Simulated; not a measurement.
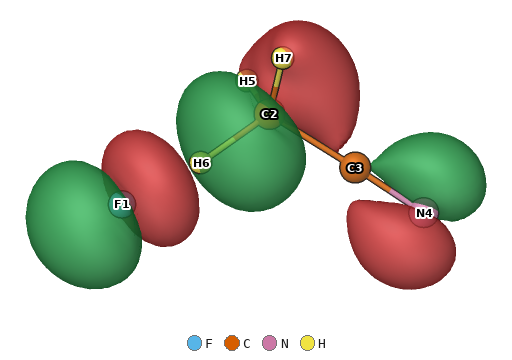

F···C2H3N (SMILES [F-].CC#N) (charge −1). The HOMO at ±0.1 Å⁻³ᐟ² (green and red are the two phases), seen at a tilt.

Geometry: PBE0-D4/def2-TZVPD.

The calculation used RKS PBE0-D4/def2-TZVPPD.

Input

```
crystal:
  periodic: [false, false, false]
  atoms:
    - {symbol: F, position_ang: [-0.186396, -0.033949, -2.386057]}
    - {symbol: C, position_ang: [-0.297110, -0.224491, 0.168024]}
    - {symbol: C, position_ang: [0.693301, 0.466974, 0.933526]}
    - {symbol: N, position_ang: [1.507325, 1.036754, 1.528617]}
    - {symbol: H, position_ang: [-1.292169, 0.138315, 0.441987]}
    - {symbol: H, position_ang: [-0.181942, -0.087302, -1.066536]}
    - {symbol: H, position_ang: [-0.243007, -1.296302, 0.380440]}
basis:
  gaussian: {orbitals: "def2-TZVPPD.json"}
total_charge: -1
hamiltonian: {xc: pbe0, dispersion: d4}
output: {orbitals: {seedname: orbitals}}
```

Run with:

```sh
dft run in.yaml --threads 4 --pin off --events-out ev --progress --plain --max-ram 9574MiB
```

Question: What is the character of this orbital?

Answer: Its weight (Hirshfeld) is mainly on F1 (about 50 %), C2 (about 25 %) and N4 (about 10 %). Its energy is −1.95 eV.

The PBE0-D4/def2-TZVPPD run behind this (7 atoms in its input) took 1.4 s (wall time) on 4 threads of Arm Neoverse V1. The host was shared, so the time is rough. The program was a development build.
